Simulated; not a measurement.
Geometry relaxation of CF₂InN

- system: CF₂InN
- method: wB97X-V/def2-SVP, RKS, core potentials def2-SVP

The geometry comes from this level: PBE0-D4/def2-TZVP.

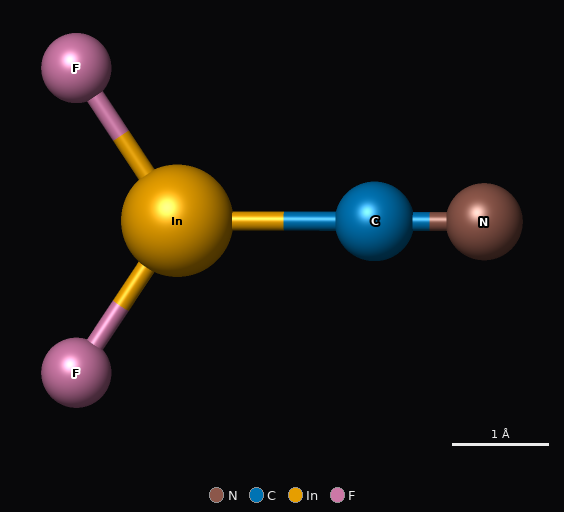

Fig. 1: The structure as given in the input (ball-and-stick view, seen on its broad side). Sticks mark near contacts.

Key numbers

- outcome: converged
- total energy: −482.347044 hartree
- basis functions: 82
- largest force: 0.004 eV/Å
- SCF solution under orbital rotations: stable
- dipole moment: 0.62 D
- hardware: 1 thread of Arm Neoverse V2, 24 GiB of memory available, shared host
- wall time: 52 s
- peak memory: 0.24 GiB

Input file
```yaml
crystal:
  periodic: [false, false, false]
  atoms:
    - {symbol: "N", position_ang: [1.298000, -1.592200, 1.589600]}
    - {symbol: C, position_ang: [0.724900, -0.890300, 0.878600]}
    - {symbol: In, position_ang: [-0.306000, 0.372300, -0.400300]}
    - {symbol: F, position_ang: [-1.872100, -0.154800, -1.375500]}
    - {symbol: F, position_ang: [0.205100, 2.191400, -0.733700]}
basis:
  gaussian:
    orbitals: def2-SVP
hamiltonian:
  xc: {name: wB97X-V}
relax: {}
```

Run as:
```bash
dft run run.yaml --threads 1 --pin off --max-ram 3480MiB --events-out events.jsonl --progress --plain --runs-dir runs
```

The program's output
```
The last accepted step is kept in runs//last_step.txt (removed where the run ends without a failure and the disk answers)
Functional definition: wB97X-V
  name "wB97X-V"
  parameter omega = 0.3/bohr
  parameter cx = 0.167
  parameter cx1 = 0.603
  parameter cx2 = 1.194
  parameter css0 = 0.556
  parameter css1 = -0.257
  parameter cos0 = 1.219
  parameter cos1 = -1.850
  parameter b = 6.0
  parameter c = 0.01
  exchange = spin_sum(e_x_unif_sr(omega)*poly(b97_u_x, 1 - cx, cx1, cx2)) + cx*exact_x_sr(omega) + exact_x_lr(omega)
  correlation = spin_sum(e_c_pw_same_spin*poly(b97_u_same, css0, css1))
      + integral(e_c_pw_opposite_spin*poly(b97_u_opposite, cos0, cos1)) + vv10(b, c)
972 factors; integrals over basis functions are off by at most 1.3e-4 eV
236 factors; integrals over basis functions are off by at most 8.1e-7 eV
mean field evaluation 1: about -13118.4971 eV, gradient 5.9e1 eV
mean field evaluation 2: about -13113.8635 eV, gradient 8.3e1 eV
mean field evaluation 4: about -13125.2611 eV, gradient 3.0e0 eV
mean field evaluation 8: about -13125.3193 eV, gradient 4.9e-2 eV
mean field evaluation 16: about -13125.3193 eV, gradient 7.0e-5 eV
mean field -13125.31934356 eV, -482.3465892148 hartree, gradient 7.0e-5 eV, S^2 0.000000; 0 other end points of the search recorded, 0 dependent functions left out
the calculation of the forces begins
reference -13125.31934120 eV, -482.3465891283 hartree; 26, 26 occupied and 56, 56 virtual orbitals, 972 factors
relax step   1: F+E_penalty+E_count = -13125.31934356 eV  Δ(F+E_penalty+E_count) = +0.000e0 eV  max|allowed force component| = 5.763e-1 eV/Å  Δτ_max = 0.0000 Å  (28 SCF iters, accepted)
these checks for a lower state are left out or cut short: starts, cluster_reference, orbital_swaps, neighbouring_geometries, increment
972 factors; integrals over basis functions are off by at most 1.4e-4 eV
236 factors; integrals over basis functions are off by at most 8.2e-7 eV
mean field -13125.33099060 eV, -482.3470172358 hartree, gradient 1.2e-5 eV, S^2 0.000000; 0 other end points of the search recorded, 0 dependent functions left out
the calculation of the forces begins
reference -13125.33098825 eV, -482.3470171493 hartree; 26, 26 occupied and 56, 56 virtual orbitals, 972 factors
relax step   2: F+E_penalty+E_count = -13125.33099060 eV  Δ(F+E_penalty+E_count) = -1.165e-2 eV  max|allowed force component| = 6.608e-2 eV/Å  Δτ_max = 0.0235 Å  (35 SCF iters, accepted)
these checks for a lower state are left out or cut short: starts, cluster_reference, orbital_swaps, neighbouring_geometries, increment
972 factors; integrals over basis functions are off by at most 1.4e-4 eV
236 factors; integrals over basis functions are off by at most 8.2e-7 eV
mean field -13125.33163560 eV, -482.3470409390 hartree, gradient 1.1e-5 eV, S^2 0.000000; 0 other end points of the search recorded, 0 dependent functions left out
the calculation of the forces begins
reference -13125.33163325 eV, -482.3470408526 hartree; 26, 26 occupied and 56, 56 virtual orbitals, 972 factors
relax step   3: F+E_penalty+E_count = -13125.33163560 eV  Δ(F+E_penalty+E_count) = -6.450e-4 eV  max|allowed force component| = 2.260e-2 eV/Å  Δτ_max = 0.0126 Å  (28 SCF iters, accepted)
these checks for a lower state are left out or cut short: starts, cluster_reference, orbital_swaps, neighbouring_geometries, increment
972 factors; integrals over basis functions are off by at most 1.4e-4 eV
236 factors; integrals over basis functions are off by at most 8.2e-7 eV
mean field evaluation 32: about -13125.3317 eV, gradient 2.5e-4 eV
mean field -13125.33168102 eV, -482.3470426081 hartree, gradient 1.1e-5 eV, S^2 0.000000; 0 other end points of the search recorded, 0 dependent functions left out
the calculation of the forces begins
reference -13125.33167867 eV, -482.3470425217 hartree; 26, 26 occupied and 56, 56 virtual orbitals, 972 factors
relax step   4: F+E_penalty+E_count = -13125.33168102 eV  Δ(F+E_penalty+E_count) = -4.542e-5 eV  max|allowed force component| = 3.991e-2 eV/Å  Δτ_max = 0.0040 Å  (29 SCF iters, accepted)
these checks for a lower state are left out or cut short: starts, cluster_reference, orbital_swaps, neighbouring_geometries, increment
972 factors; integrals over basis functions are off by at most 1.4e-4 eV
236 factors; integrals over basis functions are off by at most 8.2e-7 eV
mean field -13125.33171820 eV, -482.3470439746 hartree, gradient 6.7e-5 eV, S^2 0.000000; 0 other end points of the search recorded, 0 dependent functions left out
the calculation of the forces begins
reference -13125.33171585 eV, -482.3470438882 hartree; 26, 26 occupied and 56, 56 virtual orbitals, 972 factors
relax step   5: F+E_penalty+E_count = -13125.33171820 eV  Δ(F+E_penalty+E_count) = -3.718e-5 eV  max|allowed force component| = 2.672e-3 eV/Å  Δτ_max = 0.0018 Å  (23 SCF iters, accepted)
```

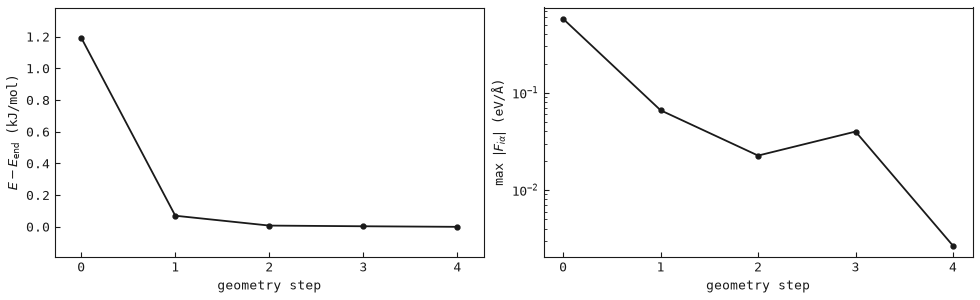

Fig. 2: Progress of the relaxation, step by step (the first geometry is step 0 here and step 1 in the log).

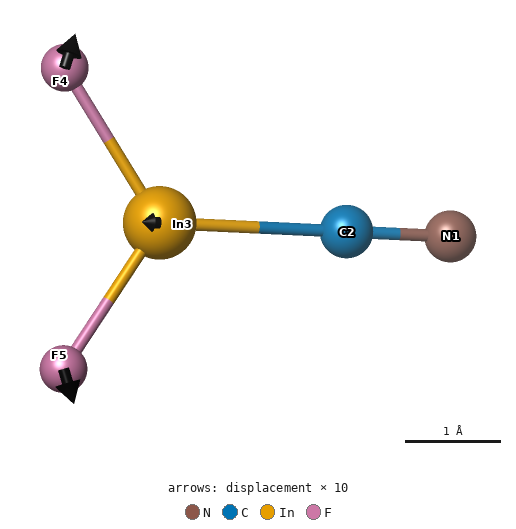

Fig. 3: The starting structure with the displacements as black arrows, magnified 10 times (ball-and-stick view, seen at a tilt). The two geometries are laid on each other by the best rigid fit. The largest moves after the best rigid fit, 0.039 Å, are those of F4 and F5. Largest moves by element: F 0.039 Å, In 0.020 Å, C 0.005 Å, N 0.002 Å. Among the contacts that change: C2–In3 2.072 → 2.087 Å, In3–F4 1.919 → 1.932 Å, N1–C2 1.152 → 1.159 Å. Among the angles that change: F4–In3–F5 112.9° → 115.7°. After 4 geometry steps the energy has fallen by 1.19 kJ/mol. Largest force component: 0.58 eV/Å at the start, 0.0027 eV/Å at the end. (Atoms are counted from 1 in the order of the input.)

```
972 factors; integrals over basis functions are off by at most 1.4e-4 eV
236 factors; integrals over basis functions are off by at most 8.2e-7 eV
mean field -13125.33171820 eV, -482.3470439746 hartree, gradient 6.7e-5 eV, S^2 0.000000; 1 other end points of the search recorded, 0 dependent functions left out
the calculation of the forces begins
reference -13125.33171585 eV, -482.3470438882 hartree; 26, 26 occupied and 56, 56 virtual orbitals, 972 factors
Total energy: -13125.33171585 eV, -482.3470438882 hartree
Atom 0 at     1.298968    -1.593364     1.590762 Å, force    -0.001179     0.001447    -0.001469 eV/Å
Atom 1 at     0.722256    -0.887055     0.875339 Å, force     0.002127    -0.002616     0.002672 eV/Å
Atom 2 at    -0.316027     0.384542    -0.412663 Å, force    -0.000146     0.000203    -0.000257 eV/Å
Atom 3 at    -1.890197    -0.188995    -1.375675 Å, force    -0.000781     0.000054    -0.000591 eV/Å
Atom 4 at     0.234901     2.211273    -0.719062 Å, force    -0.000020     0.000913    -0.000355 eV/Å
Dipole moment:    -0.064631     0.079146    -0.080143 e Å
```

Trajectory as extended XYZ (Å, eV, eV/Å), 5 frames, from step=1 to step=5
```
5
Properties=species:S:1:pos:R:3:forces:R:3 step=1 energy=-13125.31934
N     1.2980   -1.5922    1.5896    0.4646  -0.5690   0.5763
C     0.7249   -0.8903    0.8786   -0.3602   0.4413  -0.4470
In   -0.3060    0.3723   -0.4003    0.0688  -0.0845   0.0856
F    -1.8721   -0.1548   -1.3755   -0.3140  -0.1508  -0.1777
F     0.2051    2.1914   -0.7337    0.1409   0.3630  -0.0372
5
Properties=species:S:1:pos:R:3:forces:R:3 step=2 energy=-13125.33099
N     1.3032   -1.5985    1.5960   -0.0532   0.0652  -0.0661
C     0.7261   -0.8918    0.8801    0.0522  -0.0639   0.0648
In   -0.3116    0.3792   -0.4072   -0.0221   0.0271  -0.0275
F    -1.8877   -0.1716   -1.3807    0.0019  -0.0251   0.0114
F     0.2200    2.2091   -0.7295    0.0213  -0.0033   0.0174
5
Properties=species:S:1:pos:R:3:forces:R:3 step=3 energy=-13125.33164
N     1.3003   -1.5949    1.5924   -0.0126   0.0154  -0.0157
C     0.7235   -0.8885    0.8768    0.0160  -0.0195   0.0198
In   -0.3144    0.3826   -0.4107   -0.0182   0.0223  -0.0226
F    -1.8897   -0.1836   -1.3774    0.0123  -0.0036   0.0107
F     0.2303    2.2109   -0.7224    0.0025  -0.0146   0.0077
5
Properties=species:S:1:pos:R:3:forces:R:3 step=4 energy=-13125.33168
N     1.2997   -1.5943    1.5917    0.0165  -0.0202   0.0204
C     0.7231   -0.8881    0.8764   -0.0322   0.0394  -0.0399
In   -0.3161    0.3847   -0.4128    0.0145  -0.0178   0.0181
F    -1.8904   -0.1874   -1.3764   -0.0010  -0.0025   0.0002
F     0.2336    2.2116   -0.7202    0.0021   0.0011   0.0012
5
Properties=species:S:1:pos:R:3:forces:R:3 step=5 energy=-13125.33172
N     1.2990   -1.5934    1.5908   -0.0012   0.0014  -0.0015
C     0.7223   -0.8871    0.8753    0.0021  -0.0026   0.0027
In   -0.3160    0.3845   -0.4127   -0.0001   0.0002  -0.0003
F    -1.8902   -0.1890   -1.3757   -0.0008   0.0001  -0.0006
F     0.2349    2.2113   -0.7191    0.0000   0.0009  -0.0004
```
